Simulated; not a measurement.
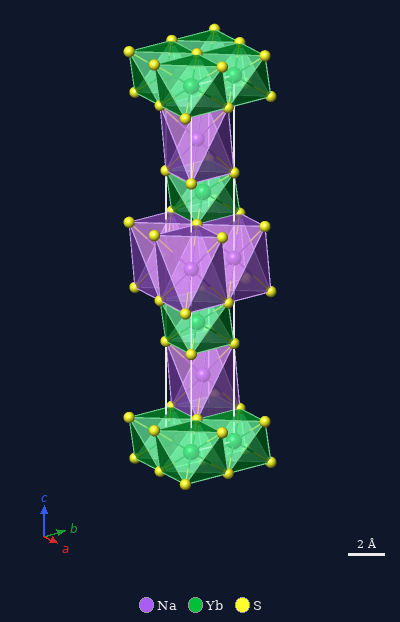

The structure (polyhedral view of the cell 3 times as large as that of the calculation, set on its symmetry axes, seen slightly off an axis; polyhedra are completed across the faces of the cell).

Single-point calculation, with input and output: NaYbS2

The run: single-point calculation of NaYbS2 (R-3m, 4 atoms in the cell). Method and program: DFT PBE+U, scalar-relativistic, plane waves, PAW, Ueff = 6 eV on Yb f, spin-polarised.

Figures and captions count atoms from 1; the log counts them from 0 in places.

**Input file**
```yaml
crystal:
  lattice:
    - [1.9146240736, 1.1054087242, 6.9508160038]
    - [-1.9146240736, 1.1054087242, 6.9508160038]
    - [0.0, -2.2108174487, 6.9508160038]
  atoms:
    - { symbol: Na, position: [0.5, 0.5, 0.5] }
    - { symbol: Yb, position: [0.0, 0.0, 0.0], spin: 1.0 }
    - { symbol: S, position: [0.2667, 0.2667, 0.2667] }
    - { symbol: S, position: [0.7333, 0.7333, 0.7333] }
basis:
  ecutwfc: 420
  ecutrho_ratio: 4
kpoints:
  mp_grid: { grid: [8, 8, 8] }
hamiltonian:
  xc: pbe
  hubbard: { sites: [{ species: Yb, l: f, u_eff: 6.0 }] }
scf:
  occupations: { method: gaussian, width: 0.05 }
  lower_state_search: "off"
output:
  forces: true
  stress: true
  eigenvalues: true
  populations: true
  hubbard: { sites: [{ species: Yb, l: f }] }
magnetization:
  spin_polarized: true
checkpoint:
  read: start.run
  write: ck
  compress: false
  write_wavefunctions: false
  write_every: 100000
```

Hardware: 4 threads of Arm Neoverse V2, 24 GiB of memory available, shared host.

Launched with:
```bash
dft run input.yaml --threads 4 --pin off --max-ram 6144MiB --backend cpu --events-out ev --progress --plain --runs-dir out
```

**What the program printed**
```
basis.fft_grid_basis auto: the FFT boxes are laid along the combinations [[1, 0, -1], [0, 1, -1], [0, 0, 1]] of the cell's own vectors, 3.829, 3.829 and 7.294 Å long. The dense box has 27×27×50 points. Along the cell's own vectors, as sized, it would have 50×50×50, 3.43 times as many. Of the 12 symmetry operations that the crystal satisfies within crystal.symmetry.tolerance (time reversal apart; of a slab, those that keep its plane) the dense box along the cell's own vectors carries 12, and the one as laid loses 8 of those. basis.fft_grid_basis: typed keeps the cell's own vectors: state it where this run's energies or levels are differenced outside the engine with another run's, or held beside a run that keeps those vectors.
Na: projections on atomic orbitals take those of the free atom [He] 2s2 2p6 3s1, of charge +0.00 (hamiltonian.pseudopotentials.projection_atoms); the dataset's partial waves leave at most 1.8e-8 of an orbital's norm unspanned inside its sphere
Yb: projections on atomic orbitals take those of the free atom [Kr 4d10] 4f14 5s2 5p6 5d0 6s2, of charge +0.00 (hamiltonian.pseudopotentials.projection_atoms); the dataset's partial waves leave at most 1.5e-4 of an orbital's norm unspanned inside its sphere
S: projections on atomic orbitals take those of the free atom [Ne] 3s2 3p4, of charge +0.00 (hamiltonian.pseudopotentials.projection_atoms); the dataset's partial waves leave at most 1.6e-7 of an orbital's norm unspanned inside its sphere
Engine: dft, aarch64-unknown-linux-gnu
Pseudopotentials: kind: paw
Pseudopotential: Na, paw, valence charge 9, recommended cutoff 420 eV (normal), Na.paw
Pseudopotential: Yb, paw, valence charge 24, recommended cutoff 420 eV (normal), Yb.paw
Pseudopotential: S, paw, valence charge 6, recommended cutoff 420 eV (normal), S.paw
Functional definition: PBE
  parameter kappa = 0.804
  parameter beta = 0.06672455060314922
  exchange = pbe_x(kappa = kappa, mu = beta*pi^2/3)
  correlation = pbe_c(beta = beta)
Crystal: 4 atoms, lattice volume = 88.266 Å³
Basis set: ecut = 420 eV, 1733 PW (Γ), FFT grids on a1−a3, a2−a3, a3, exchange–correlation on 54×54×100 points (8 copies of the dense FFT grid, shifted against one another)
Bands: 28, of which v1, the nominal top of the filled ones, is band 23 counted from 1 (22 counted from 0)
Symmetry: 12 space group operations
Space group: R-3m (ITA 166), of the structure as read, at distance tolerance 4.5e-5 Å
Magnetic group: BNS 166.97 (UNI 1327), of the structure as read, at distance tolerance 4.5e-5 Å
k-points: 65 of 512
Non-local potential: Na, projectors of the file, l = 0: 3, l = 1: 2, l = 2: 1
Non-local potential: Yb, projectors of the file, l = 0: 3, l = 1: 2, l = 2: 2, l = 3: 3
Non-local potential: S, projectors of the file, l = 0: 2, l = 1: 2, l = 2: 2
PAW form: soft (Blöchl's): semilocal exchange-correlation on the pseudo side does not see the compensation charge
PAW one-centre angular grid: Na, 110 points (default); XC on 64 Gauss nodes
PAW one-centre angular grid: Yb, 590 points (default); XC on 64 Gauss nodes
PAW one-centre angular grid: S, 110 points (default); XC on 64 Gauss nodes
Initial density: read from a saved state, or passed on in memory by an earlier SCF of this step, an earlier step, the calling program or the single point that the run made first
Stability of the state it starts from, as read at its close in the collinear treatment: not read negative (Ritz values of 1 − χ₀K, real part plus size of imaginary part, from 0.22 to 0.83, by its mixing steps under the symmetry group of the SCF that read it); nothing settles its magnetic order
Starting moments: Σ|m| = 1 μB on 1 of 4 sites; this step starts from the density that it was given
Initial wavefunctions: pseudopotential atomic-orbital guess
Functional: x = pbe(κ = 0.804, μ = 0.2195149727645171), c = pbe(β = 0.06672455060314922)
iter 1 solved again at ethr=8.63e-7 eV; its pass at ethr=3.10e-3 eV (dr2=3.88e-4 eV) is discarded
SCF iter   1: F=—  HF=-17090.779338 eV  |F-HF|=—  |Δ(HF+E_count)|=         —  Δρ=2.64e-4 (↑2.60e-4 ↓2.64e-4)  dr2=3.58e-4  dr2_m=4.22e-7  M=1.000 μB ∫|m|=1.021 μB  β_m=0.30  ethr=8.63e-7  ⟨swp⟩=3.3  Hψ=26488  notcnv=0
preconditioner: auto → Resta (q_TF=auto, 2.439 Å⁻¹)  ε∞=3.8  [insulator: Δε(μ)=0.339 eV  Ē_g=15.055 eV  σ=0.050 eV  W_gap=1.00  n_scr=28 (ndim 8)  ℏωp=25.3 eV  f_vac=0.083  D(μ)=0.00/eV (n_scr^D=0)  ε∞_Penn≈3.8]
spin=Collinear: Resta preconditioning applied to the charge; magnetization (m = ρ↑ − ρ↓) channel mixes plain (no charge-response kernel on spin).
SCF iter   2: F=—  HF=-17090.779275 eV  |F-HF|=—  |Δ(HF+E_count)|=   6.35e-5  Δρ=1.91e-4 (↑1.69e-4 ↓1.91e-4)  dr2=1.28e-4  dr2_m=1.92e-6  M=1.000 μB ∫|m|=1.021 μB  β_m=0.53  ethr=7.95e-7  ⟨swp⟩=1.7  Hψ=3762  notcnv=0
SCF iter   3: F=—  HF=-17090.779257 eV  |F-HF|=—  |Δ(HF+E_count)|=   1.76e-5  Δρ=5.40e-5 (↑5.40e-5 ↓4.93e-5)  dr2=9.09e-6  dr2_m=9.65e-8  M=1.000 μB ∫|m|=1.021 μB  β_m=0.53  ethr=2.85e-7  ⟨swp⟩=2.0  Hψ=5635  notcnv=0
SCF iter   4: F=—  HF=-17090.779259 eV  |F-HF|=—  |Δ(HF+E_count)|=   2.00e-6  Δρ=1.30e-4 (↑2.79e-5 ↓1.30e-4)  dr2=1.89e-5  dr2_m=2.60e-6  M=1.000 μB ∫|m|=1.021 μB  β_m=0.53  ethr=2.02e-8  ⟨swp⟩=2.6  Hψ=6703  notcnv=0
SCF iter   5: F=—  HF=-17090.779257 eV  |F-HF|=—  |Δ(HF+E_count)|=   2.17e-6  Δρ=1.02e-5 (↑9.47e-6 ↓1.02e-5)  dr2=2.10e-7  dr2_m=3.21e-8  M=1.000 μB ∫|m|=1.021 μB  β_m=0.77  ethr=2.02e-8  ⟨swp⟩=2.0  Hψ=6571  notcnv=0
SCF iter   6: F=—  HF=-17090.779257 eV  |F-HF|=—  |Δ(HF+E_count)|=   1.80e-7  Δρ=4.13e-6 (↑1.94e-6 ↓4.13e-6)  dr2=2.07e-8  dr2_m=3.74e-9  M=1.000 μB ∫|m|=1.021 μB  β_m=0.88  ethr=2.22e-10  ⟨swp⟩=7.1  Hψ=19733  notcnv=0
SCF iter   7: F=-17090.779257 eV  HF=-17090.779257 eV  |F-HF|=1.01e-8  |Δ(HF+E_count)|=   4.20e-8  Δρ=3.15e-6 (↑1.03e-6 ↓3.15e-6)  dr2=1.38e-8  dr2_m=1.63e-9  M=1.000 μB ∫|m|=1.021 μB  ethr=4.61e-11  ⟨swp⟩=5.5  Hψ=15795  notcnv=0
SCF 1 converged in 7 iterations: F = -17090.779257 eV  dr2 = 1.38e-8
  greatest PAW one-centre occupation: 0.999 electrons in one spin orbital (limit 2), on the Na atom at site 0 (counted from 0), in its partial waves of l = 0
```

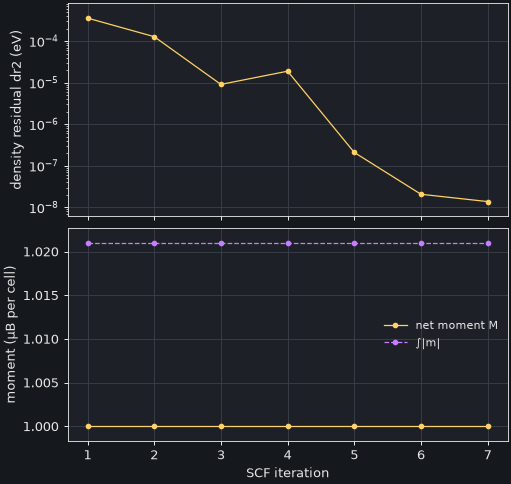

Convergence of the self-consistent field: density residual dr2 and magnetic moment against the SCF iteration. The residual comes down, with one marked jump up, by a factor of about 2, at step 4. The net moment stays at 1.0 μB per cell.

```
SCF converged after 7 iterations
Magnetization: 1.0000 μB (23.0000 up, 22.0000 down)
Absolute magnetization: 1.0191 μB (∫|ρ↑−ρ↓|, with the PAW one-centre terms)
Spin contamination: 0.0004 ħ² per cell (⟨S²⟩ above its minimum at these occupations)
Per-site moments (μB) at R_I (Å): [(0.002265089540328976, 1.2538140209911008), (0.9212702406251069, 1.0771176308040329), (0.02403072450400678, 1.0771176308040329), (0.024030724504006756, 1.0771176308040329)]
Free energy (F): -17090.779257 eV
Harris-Foulkes:  -17090.779257 eV  (|F-HF|=1.01e-8)
Internal energy: -17090.779257 eV  (E = F + TS)
E sigma→0 (E₀):  -17090.779257 eV
Fermi energy:    7.346523 eV
--- Per-component energies (eV) ---
  E_band       = -317.028362
  E_kinetic    = 713.594080
  E_local      = -8904.442226  (includes V_loc(G=0)·N_el)
  E_nonlocal   = 670.574442
  E_hartree    = 3787.407331
  E_xc         = -409.174829
  E_vxc        = -444.893535  (∫ρ·V_xc dr)
  E_hubbard    = 0.330769  (on-site DFT+U / exact-exchange correction)
  E_vhub       = -38.547594  (the Hubbard potential's part of the band-sum identity)
  E_paw        = -8789.412042  (= ΣΔE_a)
  E_vpaw       = 111.883400  (= ΣTr[D̂ρ^β])
  E_aug_tail   = -0.000018  (compensation charges beyond the density's cutoff)
  E_ewald      = -4159.656763
  E_smearing   = -0.000000  (= −TS)
  E_closure    = -0.000000  (closes the sum)
  Σ components = -17090.779257   (vs F -17090.779257, Δ=0.00e0)
--- Forces (eV/Å), atoms counted from 1 ---
  atom   1  Na    -0.00000000     0.00000000    -0.00000000
  atom   2  Yb    -0.00000000     0.00000000     0.00000000
  atom   3  S      0.00000000     0.00000000    -1.39652900
  atom   4  S      0.00000000    -0.00000000     1.39652900
  max |Σ_I F_I| component: 1.79e-31 eV/Å
--- Stress (GPa, compression-positive) ---
        6.538449       0.000000       0.000000
        0.000000       6.538449       0.000000
        0.000000       0.000000       2.210555
  P = ⅓ Tr σ = 5.0958 GPa (50.958 kbar)
--- Band table (eV; the first three rows and the last of 130) ---
  k-point 0 ↑: bands = ["-45.5156", "-44.1401", "-17.3823", "-17.3035", "-17.3035", "-16.0586", "-16.0586", "-16.0313", "-5.1241", "-3.9322", "-0.0387", "1.0419", "1.0419", "1.0539", "1.1671", "1.1772", "1.1772", "3.2065", "5.0628", "5.0628", "6.5136", "7.1348", "7.1348", "10.3651", "10.9907", "10.9907", "11.3523", "12.8469"]
  k-point 1 ↑: bands = ["-45.5147", "-44.1399", "-17.3742", "-17.3394", "-17.3109", "-16.0618", "-16.0593", "-16.0307", "-4.9754", "-3.9521", "-0.0416", "1.0408", "1.0432", "1.0460", "1.1711", "1.1721", "1.1800", "3.4062", "4.7563", "5.1345", "6.3456", "6.7233", "6.8990", "10.6846", "10.8112", "11.3822", "11.8865", "12.6005"]
  k-point 2 ↑: bands = ["-45.5123", "-44.1397", "-17.4251", "-17.3536", "-17.3286", "-16.0695", "-16.0612", "-16.0294", "-4.6080", "-3.9900", "-0.0490", "1.0204", "1.0454", "1.0535", "1.1655", "1.1818", "1.1881", "3.8405", "4.4432", "5.0539", "5.2726", "6.4879", "6.6462", "10.3696", "11.2692", "12.1654", "12.5320", "13.2010"]
  k-point 64 ↓: bands = ["-45.1169", "-44.1394", "-17.1348", "-17.0179", "-17.0179", "-16.0578", "-16.0578", "-16.0314", "-5.0297", "-3.9340", "1.4469", "1.4469", "1.4498", "1.8502", "1.8539", "1.8539", "3.8557", "5.1191", "5.1191", "5.1959", "7.1315", "7.1315", "7.6669", "11.0179", "11.0179", "11.3112", "12.1333", "13.0537"]
Occupation matrices written to [file]
--- Löwdin populations: 4 sites ---
  site symbol       q [e]    m [muB]
     0     Na      8.2560     0.0027
     1     Yb     23.8378     0.8935
     2      S      6.3899     0.0484
     3      S      6.3899     0.0484
  spilling = 0.002812 (of n_electrons = 45.000000)
--- Occupation matrices: 1 shell (run DFT+U table (all-electron-ortho-atomic); ε = 9.47e-3) ---
  Yb1 f_4F: site group D3d (-3m)
  Yb1 f_4F up     Tr n = 6.9856  λ = 0.998 0.998 0.998 0.998 0.998 0.998 0.998  [7× z3 0.14 (T1u 0.43) Eu(0.57)]
  Yb1 f_4F dn     Tr n = 6.0842  λ = 0.094 0.998 0.998 0.998 0.998 0.998 0.998  [z3 0.54 (T1u 0.99) A2u(1.00) | 6× xz2 0.17 (T2u 0.50) Eu(0.67)]
  Tr n, λ and their labels are of the run-group-symmetrised matrices; stabiliser: 12 of 24 elements of G0×{1,Θ} (closed), max defect 5.6e-15 at τ = 2.0e-3
```

**File populations.tsv**
```
# site	symbol	l	j	q_up	q_dn
# orbitals = lowdin
# n_electrons = 45.000000
# spilling = 0.002812
# projection_atom_Na: [He] 2s2 2p6 3s1
# projection_atom_Yb: [Kr 4d10] 4f14 5s2 5p6 5d0 6s2
# projection_atom_S: [Ne] 3s2 3p4
0	Na	0_2S	-	0.992446	0.992429
0	Na	0_3S	-	0.138159	0.135548
0	Na	1_2P	-	2.998706	2.998679
1	Yb	0_5S	-	0.981080	0.981449
1	Yb	0_6S	-	0.222786	0.221787
1	Yb	1_5P	-	2.992365	2.992200
1	Yb	2_5D	-	1.181426	1.176923
1	Yb	3_4F	-	6.987998	6.099761
2	S	0_3S	-	0.791645	0.789998
2	S	1_3P	-	2.427503	2.380712
3	S	0_3S	-	0.791645	0.789998
3	S	1_3P	-	2.427503	2.380712
```

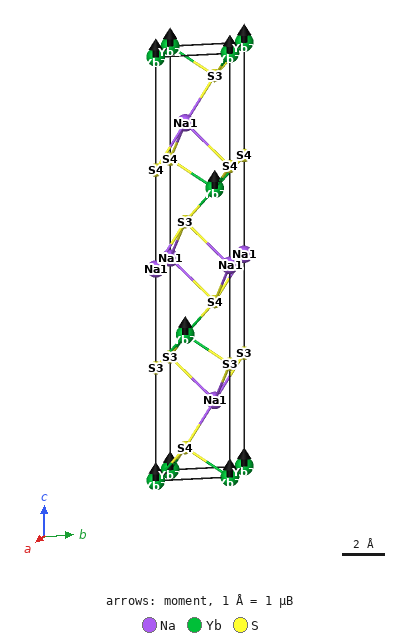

Magnetic moments of the sites as black arrows (ball-and-stick view of the cell 3 times as large as that of the calculation, set on its symmetry axes, seen slightly off an axis; atoms are numbered from 1 in the order of the input); small moments hardly show. The run is collinear, so the axis drawn is arbitrary. Site moments: Yb2 (0.92 μB). They are counted near the atoms and needn't add up to the moment of the cell.

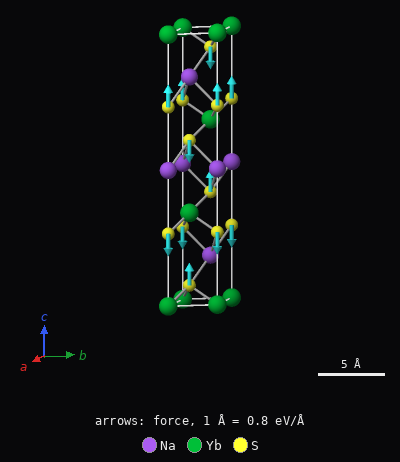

Forces on the atoms as teal arrows (ball-and-stick view of the cell 3 times as large as that of the calculation, set on its symmetry axes, seen slightly off an axis). The largest act on S3, S4 (1.40 eV/Å). Atoms are counted from 1 in the order of the input and aren't labelled in the picture. The geometry is not a stationary point of this energy.

**Summary**

| quantity | value |
| --- | --- |
| outcome | converged |
| space group (tolerance 0.01 Å) | R-3m (166) |
| electrons treated | 45 |
| free energy | −17090.7793 eV |
| Fermi energy | 7.347 eV |
| gap on the k-point mesh | 0.36 eV |
| net moment of the cell | 1.00 μB |
| integrated absolute moment | 1.02 μB |
| pressure | 5.10 GPa |
| largest force (length of the vector) | 1.397 eV/Å |
| wall time | 5.1 s (CPU time 19 s) |
| peak memory | 0.69 GiB |

**Notes**

DFT+U on an f shell has many self-consistent states, and spin–orbit coupling is left out here.
